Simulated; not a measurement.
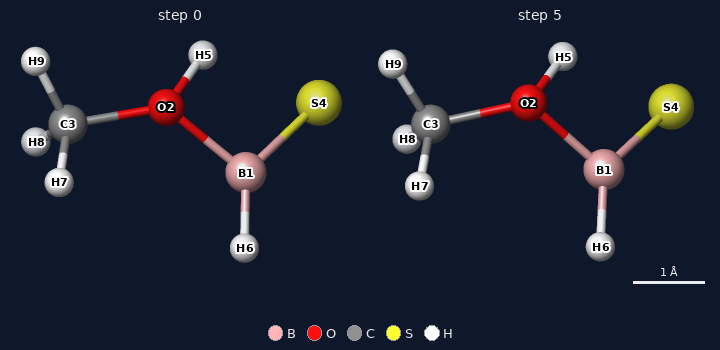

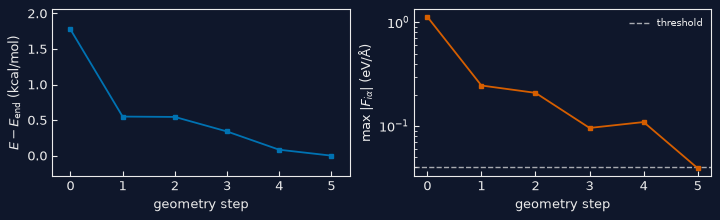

First and last geometry of a constrained relaxation of CH5BOS, with the history of the run. Style: ball-and-stick. Shown at a tilt.

The reaction that was planned forms O2–H5 and breaks B1–O2, S4–H5 (atoms numbered from 1 in input order).

These are results of RKS PBE0-D4/def2-SVP, not measurements. Set-up: held fixed: the distance between atoms 2 (O) and 5 (H), the distance between atoms 1 (B) and 2 (O), the distance between atoms 4 (S) and 5 (H), counting from 1; force threshold 0.04 eV/Å; at most 150 steps.

Q: Did the run converge, and what did it change?

A: It converged. The atom that moves furthest after the best rigid fit is S4 (0.21 Å). By element the largest moves are S 0.21 Å, O 0.18 Å, H 0.18 Å, B 0.06 Å, C 0.04 Å. Near-neighbour distances that change, for instance: B1–H6 1.162 → 1.203 Å, B1–S4 1.707 → 1.719 Å, C3–H7 1.089 → 1.097 Å. Bond angles that change, for instance: B1–O2–C3 131.4° → 124.4°, C3–O2–H5 129.3° → 123.0°, B1–O2–H5 87.5° → 82.9°. The energy falls by 1.78 kcal/mol in 5 geometry steps. Largest force component left free by the constraints: 1.1 eV/Å at the start, 0.039 eV/Å at the end.

Run time: the PBE0-D4/def2-SVP run behind this (9 atoms in its input) took 8.5 s on 4 threads of Arm Neoverse V1. Launch command: `dft run in.yaml --threads 4 --pin off --events-out ev --progress --plain --max-ram 9574MiB`. The host was shared, and the program was a development build.
